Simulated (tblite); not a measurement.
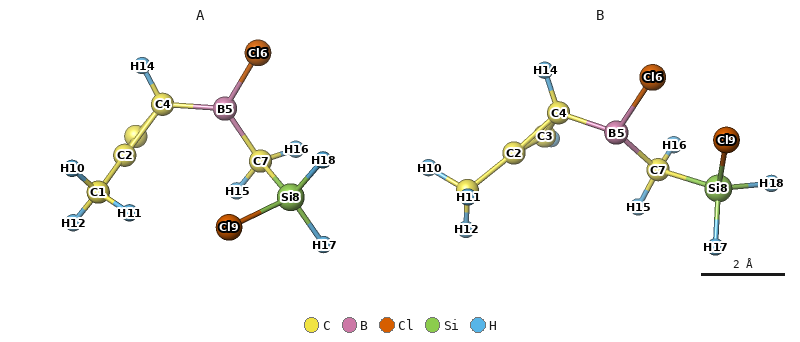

Two geometries of C5H9BCl2Si, drawn at one scale. One is the start of a relaxation, the other its converged end. Style: ball-and-stick. Shown at a tilt.

Level of theory: GFN2-xTB geometry optimisation, gas phase (tblite 0.8.0). 

### Which of the two is the end point?

Structure A is the relaxed one. A Cl atom moves most after the best rigid fit: 3.18 Å. By element the largest moves are Cl 3.18 Å, H 2.25 Å, B 0.94 Å, C 0.88 Å, Si 0.75 Å. Some distances before and after: Cl–Cl 2.529 → 4.577 Å, Cl–Si 3.215 → 3.617 Å, B–Cl 1.871 → 1.727 Å, C–C 1.351 → 1.287 Å. Among the angles between lasting bonds that change: C–C–C 153.5° → 139.4°, C–C–C 143.0° → 155.3°, C–C–H 151.1° → 140.7°. Among other motions, torsion angles change about C–Si by about 80°, C–C by about 40°. The energy falls by 183.4 kJ/mol in 216 geometry steps.

Run time: the GFN2-xTB geometry optimisation behind this (18 atoms in its input) took 4.1 s on one thread of Arm Neoverse N1, with a peak memory of 0.18 GiB. The host was shared with other jobs, which can slow a run.
